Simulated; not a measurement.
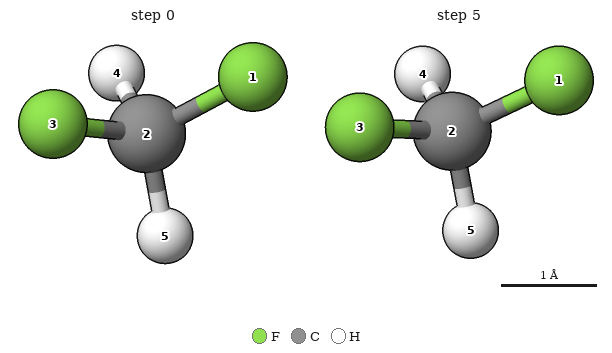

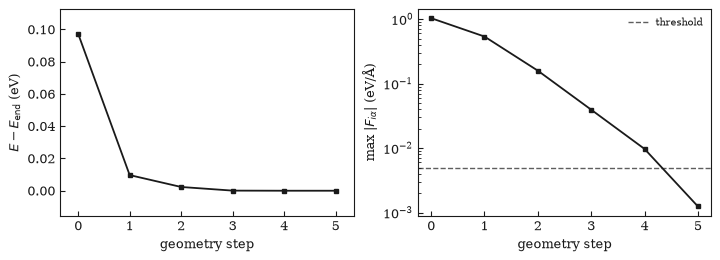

First and last geometry of a relaxation of CH2F2, with the history of the run. Style: ball-and-stick. Shown from a free direction.

Method: RKS PBE0-D4/def2-TZVP. Settings: force threshold 0.005 eV/Å; at most 200 steps.

> Did the run converge, and what did it change?

It converged. The largest move after the best rigid fit is that of H5, 0.068 Å. Largest moves by element: H 0.068 Å, F 0.040 Å, C 0.026 Å. Among the contacts that change: C2–H5 1.131 → 1.094 Å, C2–F3 1.380 → 1.351 Å, C2–H4 1.098 → 1.094 Å. Bond angles that change, for instance: F1–C2–H5 111.9° → 108.8°, F1–C2–F3 105.8° → 108.6°, F1–C2–H4 106.4° → 108.8°. Over 5 geometry steps the energy falls by 0.097 eV. The largest force component goes from 1 to 0.0012 eV/Å. Cost: 3.5 s on 4 threads of Arm Neoverse V1, with other jobs on the host.
